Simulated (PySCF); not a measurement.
## Geometry relaxation of GaH3

The run: geometry relaxation of GaH3 (gallium hydride (gah3)). Method and program: PBE0-D3(BJ)/def2-SVP geometry optimisation, gas phase (PySCF 2.14.0).

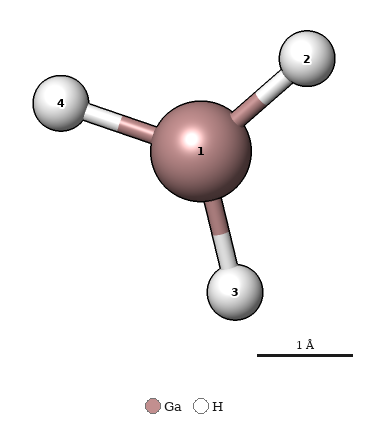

Figure 1. The input geometry (ball-and-stick view, seen at a tilt; atoms are numbered from 1 in the order of the input). Sticks mark near contacts. Bond lengths as drawn: Ga–H 1.57 Å.

**Input**
```
{"job": {"xc": "PBE0", "basis": "def2-SVP", "d3": "d3bj", "grid": 1, "kind": "geom"}, "charge": 0, "multiplicity": 1}
Ga     0.004723     0.002378    -0.011303
H      0.003579     1.568885    -0.025047
H      1.362695    -0.779087     0.007150
H     -1.350529    -0.782630    -0.016509
```

The first line tells a small driver script what to run in PySCF; the rest is the geometry in Å.

Launched with:
```bash
OMP_NUM_THREADS=1 python <driver script> task.json out
```

**What the program printed**
```
step   0  E = -1926.11259798  max force = 0.001299
step   1  E = -1926.11260907  max force = 0.000733
step   2  E = -1926.11261511  max force = 0.000019
optimisation converged
```

**Trajectory as extended XYZ (Å, eV, eV/Å), 3 frames, from step=0 to step=2**
```
4
Properties=species:S:1:pos:R:3:forces:R:3 step=0 energy=-52412.19342
Ga    0.0047    0.0024   -0.0113    0.0095  -0.0005  -0.0008
H     0.0036    1.5689   -0.0250   -0.0012   0.0668  -0.0005
H     1.3627   -0.7791    0.0072    0.0550  -0.0313   0.0015
H    -1.3505   -0.7826   -0.0165   -0.0633  -0.0350  -0.0002
4
Properties=species:S:1:pos:R:3:forces:R:3 step=1 energy=-52412.19372
Ga    0.0053    0.0022   -0.0116   -0.0037   0.0001   0.0010
H     0.0032    1.5759   -0.0284    0.0003  -0.0377  -0.0002
H     1.3691   -0.7824    0.0146   -0.0313   0.0180  -0.0003
H    -1.3571   -0.7860   -0.0203    0.0346   0.0196  -0.0005
4
Properties=species:S:1:pos:R:3:forces:R:3 step=2 energy=-52412.19389
Ga    0.0052    0.0022   -0.0114   -0.0006   0.0000  -0.0003
H     0.0033    1.5733   -0.0311    0.0001  -0.0007  -0.0001
H     1.3668   -0.7811    0.0209   -0.0005   0.0002   0.0008
H    -1.3547   -0.7848   -0.0241    0.0010   0.0005  -0.0003
```

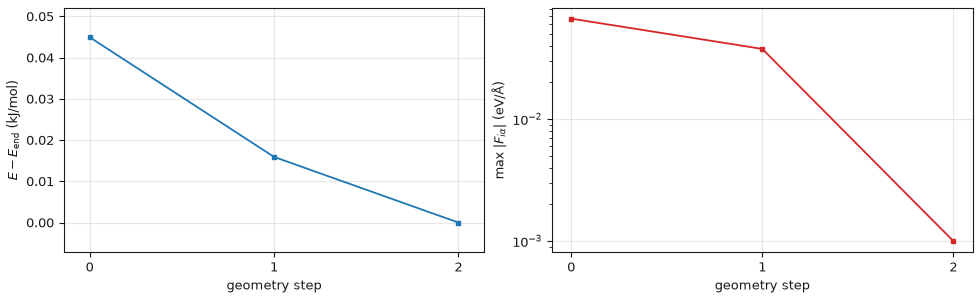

Figure 2. Progress of the relaxation, step by step (steps are counted from 0). The largest moves after the best rigid fit, 0.005 Å, are those of H2, H3 and H4. Ga stays in place. Among the contacts that change: Ga1–H2 1.567 → 1.571 Å. The energy falls by 0.04 kJ/mol in 2 geometry steps. Largest force component: 0.067 eV/Å at the start, 0.001 eV/Å at the end. (Atoms are counted from 1 in the order of the input.)

**Summary**

| quantity | value |
| --- | --- |
| outcome | converged |
| total energy | −1926.112615 hartree |
| dipole moment | 0.00 D |
| point group | D3h |
| hardware | 1 CPU thread, shared host |
| wall time | 1.8 s |
| peak memory | 0.26 GiB |

Hardware used: one thread of Arm Neoverse V1. The machine was shared with other jobs.
